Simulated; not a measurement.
# SnS2 monolayer (2H): energy less the reference against strain, fitted and tested on a withheld row

System: SnS2 monolayer (2H), 1 Sn and 2 S in the cell. From the study “SnS2 monolayer (2H) under biaxial strain in the plane of the sheet”.

Method: DFT PBE, scalar-relativistic, plane waves, PAW; PAW set soft_1. Settings shared by all rows: cutoff 420 eV. Spin-orbit coupling is left out, which can matter for the heavy elements here. The starting cell was built on a prototype and not taken from a measurement. Only the zone centre was solved, so an instability at another wavevector cannot show here.

Energies are extrapolated to zero smearing, and E0 is that at rest; imaginary frequencies occur in the series; the cell is clamped and the atoms are relaxed.

The table, with one value held back:

```tsv
strain (%)	energy less the reference (meV/atom)
-3	?
-2	10.98
-1	2.67
0	0.00
1	2.55
2	9.94
3	21.81
4	37.80
5	57.58
```

Fit the rows given and predict the energy less the reference at strain = -3 %.

**Law.** Counted from rest, the energy starts with the square of the strain, and a cubic term holds the first anharmonic part. In symbols, E = c2 x² + c3 x³, x in %, with energy less the reference in meV/atom.

**Fit.** Least squares on 7 rows gives c2 = 2.6118 and c3 = -0.061902.

```tsv
strain (%)	computed	fit	computed − fit
-2	10.98	10.942	0.038
-1	2.67	2.674	-0.004
1	2.55	2.550	0.000
2	9.94	9.952	-0.012
3	21.81	21.835	-0.025
4	37.80	37.827	-0.027
5	57.58	57.557	0.023
```

The cubic term is negative, so stretching costs less than compression of the same size.

**Prediction.** At strain = -3 % the law predicts 25.178 meV/atom. The computed value is 25.33 meV/atom, 0.152 above the prediction. The row lies beyond the fitted rows, so this is an extrapolation. The miss is 6.9 times the rms residual of the fit, 0.022.

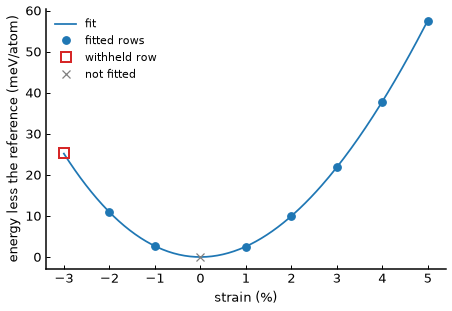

The rows, the fitted law and the withheld row.

Wall times in the study that this comes from, which may hold more runs than are used here (PBE, SnS2, 3 atoms, cutoff 420 eV), all on 4 threads of Arm Neoverse V1, shared host:

| run | k-mesh | runs | wall time |
| --- | --- | --- | --- |
| cell relaxation | 6×6×1 | 1 | 11 s |
| cell relaxation | 9×9×1 | 2 | 12 to 15 s each |
| DFPT phonons | 9×9×1 | 9 | 24 to 30 s each |
| relaxation of atoms | 9×9×1 | 8 | 8.4 to 9.8 s each |

[Logs are printed without paths, hosts, clocks, repeated set-up lines and the standing remarks that a program may print on its own settings, such as how far it seeks lower states.]

[Hosts, paths, dates, database ids (printed as entryN), source tags and the programs' standing remarks are cut or masked in the printed files.]
